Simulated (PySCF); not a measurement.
# HBr (hydrogen bromide): B3LYP/cc-pVTZ

Aim: the vertical singlet–triplet gap of HBr (hydrogen bromide) at B3LYP/cc-pVTZ, from 2 runs. Input form: a Python script.

Program for the calculation: PySCF 2.14.0.

4 further runs of the same task are left out: 4 set aside as unsound or not needed. Runs told in other sessions of the task aren't counted.

**1. Starting point**

HBr has 2 atoms, charge 0, and is taken as a singlet. As SMILES, `Br`. Geometry: relaxed at GFN2-xTB.

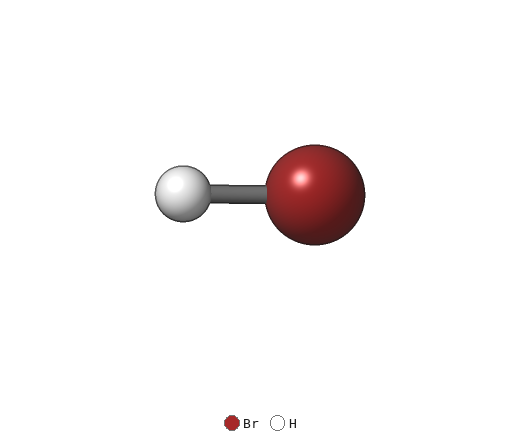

The structure, seen from a chosen angle (bromine red, hydrogen white).

**2. The energy at B3LYP/cc-pVTZ**

geometry.xyz reads:

```xyz
2

Br    -0.594900     0.214950    -0.300840
H      0.594900    -0.214950     0.300840
```

input.py reads:

```python
from pyscf import gto, dft

molecule = gto.M(
    atom='geometry.xyz',
    verbose=3,
    max_memory=1860,
    basis='cc-pvtz',
)

mf = dft.RKS(molecule)
mf.xc = 'b3lyp'
mf.grids.level = 5
mf.conv_tol = 1e-10
mf.kernel()
if not mf.converged:
    mf = mf.newton().run(mf.mo_coeff, mf.mo_occ)

energy = mf.e_tot
print(f'total energy: {energy:.8f} hartree')
```

Run with:

```
$ OMP_NUM_THREADS=1 python input.py
```

The log of the run:

```text
converged SCF energy = -2574.83592551163
total energy: -2574.83592551 hartree
```

Wall time 1.6 s (1 thread of AMD EPYC 9R45 (Zen 5), shared host); peak memory 0.27 GiB.

**3. The triplet**

calc.py reads:

```python
from pyscf import gto, dft

mol = gto.M(
    atom='Br -0.594900 0.214950 -0.300840; H 0.594900 -0.214950 0.300840',
    verbose=3,
    max_memory=1860,
    spin=2,
    basis='cc-pvtz',
)

mf = dft.UKS(mol, xc='b3lyp')
mf.grids.level = 5
mf.conv_tol = 1e-10
mf.kernel()
if not mf.converged:
    mf = mf.newton().run(mf.mo_coeff, mf.mo_occ)

etot = mf.e_tot
print('E = %.10f Eh' % etot)
```

Run with:

```
$ OMP_NUM_THREADS=1 python calc.py
```

The log of the run:

```text
WARN: HOMO -0.0259313212725782 >= LUMO -0.327041219256679

WARN: HOMO -0.103754134657046 >= LUMO -0.319746067703417

WARN: HOMO -0.0936767687305462 >= LUMO -0.278966919434614

WARN: HOMO -0.094057346283658 >= LUMO -0.27344181827382

WARN: HOMO -0.0944715305678736 >= LUMO -0.273653604950342

WARN: HOMO -0.0942651160055723 >= LUMO -0.273529938354172

WARN: HOMO -0.0942923538883278 >= LUMO -0.273450939495708

WARN: HOMO -0.0943003386670052 >= LUMO -0.273465932628513

WARN: HOMO -0.0942975167650504 >= LUMO -0.273460958227541

WARN: HOMO -0.0942980746861677 >= LUMO -0.273461622428229

converged SCF energy = -2574.59901094938  <S^2> = 2.0029568  2S+1 = 3.0019705
E = -2574.5990109494 Eh
```

Run time: 2.3 s. Hardware: 1 thread of AMD EPYC 9R45 (Zen 5), shared host; peak memory 0.28 GiB.

**4. What came out**

Level: B3LYP/cc-pVTZ.

| quantity | value |
| --- | --- |
| singlet: total energy | -2574.83593 Eh |
| singlet: dipole moment | 0.91 D |
| singlet: HOMO energy | -8.50 eV |
| singlet: LUMO energy | -0.43 eV |
| singlet: HOMO–LUMO gap | 8.07 eV |
| triplet: total energy | -2574.59901 Eh |
| triplet: dipole moment | 1.33 D |
| triplet: HOMO energy (highest over α and β) | -2.57 eV |
| triplet: ⟨S²⟩ | 2.003 |
| vertical energy of the triplet above the singlet | 6.447 eV |

At this shape the triplet lies 6.45 eV (622 kJ/mol) above the singlet.
